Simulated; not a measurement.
# K on the Al(111) surface

K atoms on one face of an Al(111) slab of four planes, one for every nine atoms of the outermost plane. The atoms were relaxed with RPBE. Deeper planes are drawn paler.

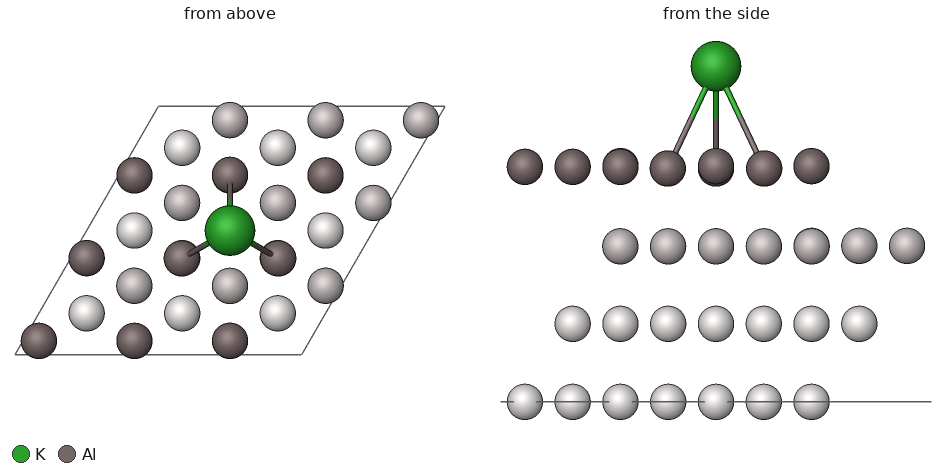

Each K sits in a hollow between three atoms, 3.03 Å above the outermost plane of Al, with K–Al distances of 3.49 Å. No atom of the second plane lies below it, which makes it the fcc hollow. Whether another site would be lower in energy isn't told by this run.

Measured cost: 2.6 min on 4 threads of Arm Neoverse V1, shared host (relaxation of atoms, RPBE, KAl36, 37 atoms, k-mesh 4×4×1, cutoff 420 eV).
